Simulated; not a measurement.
```sh
dft run in.yaml --threads 2 --pin off --events-out ev --progress --plain --max-ram 5222MiB
```

```yaml
crystal:
  periodic: [false, false, false]
  atoms:
    - {symbol: F, position_ang: [-0.066574, 0.370014, -2.182143]}
    - {symbol: H, position_ang: [0.160991, 0.228846, -1.286493]}
    - {symbol: Se, position_ang: [0.634806, -0.099940, 0.755243]}
    - {symbol: H, position_ang: [-0.306903, -1.223088, 0.832871]}
    - {symbol: H, position_ang: [-0.403326, 0.843972, 1.185979]}
basis:
  gaussian: {orbitals: "def2-TZVPPD.json"}
hamiltonian: {xc: r2scan, dispersion: d4}
```

Geometry: a pair of rigid molecules at a changed separation.

Describe the molecule in this file.

The species is FH3Se. As SMILES it reads `F.[SeH2]`. Judged by distances it falls into 2 fragments: HF, H2Se. Coordination: 1 Se bent.

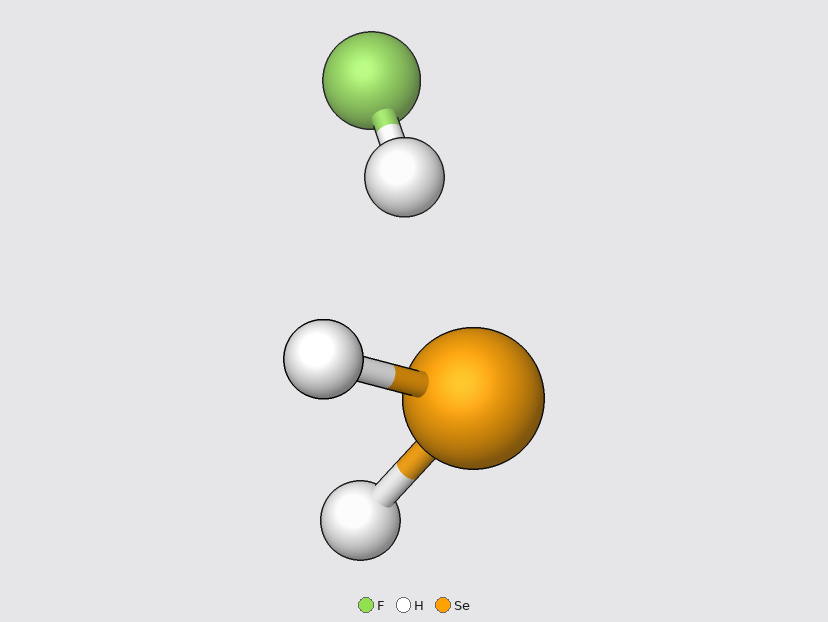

Run time: the r2SCAN-D4/def2-TZVPPD run behind this (5 atoms in its input) took 1.6 s of wall time on 2 threads of Intel Xeon Platinum 8488C. The host was shared, so the time is rough. The program was a development build.
